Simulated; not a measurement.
# 2H-MoTe₂ bilayer, 3R (AB): how its atoms lie

2H-MoTe₂ bilayer, 3R (AB); a = 3.505 Å in the plane. The picture shows the structure after relaxing cell and atoms with PBE with D3(BJ) dispersion.

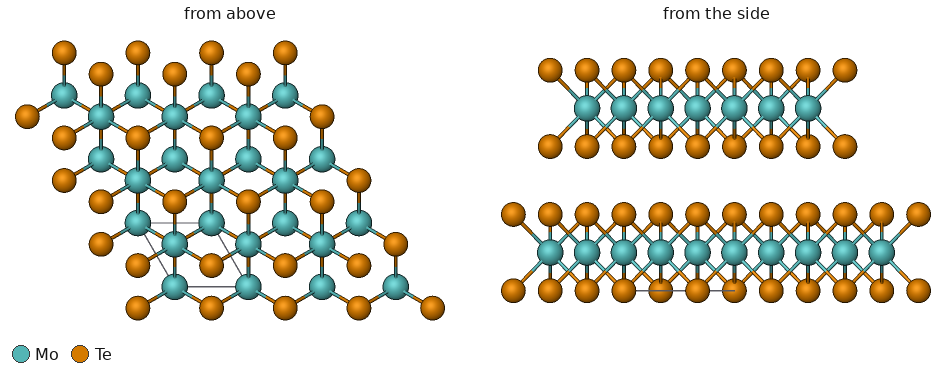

Two layers lie on one another. The gap between them, from the highest nuclei of one to the lowest of the next, measures 3.23 Å, and no bonds cross it. The closest atoms on its two sides are 3.81 Å apart. Each Mo has six Te neighbours, 2.72 Å away, at the corners of a trigonal prism. Seen from above, the lower neighbours of Mo hide right under the upper ones, as in any trigonal prism that stands upright.

Measured cost: 4 min on 4 threads of Intel Xeon at 2.50GHz (Skylake/Cascade Lake), shared host (cell relaxation, PBE-D3(BJ), Te2Mo, 6 atoms, k-mesh 12×12×1, cutoff 420 eV).
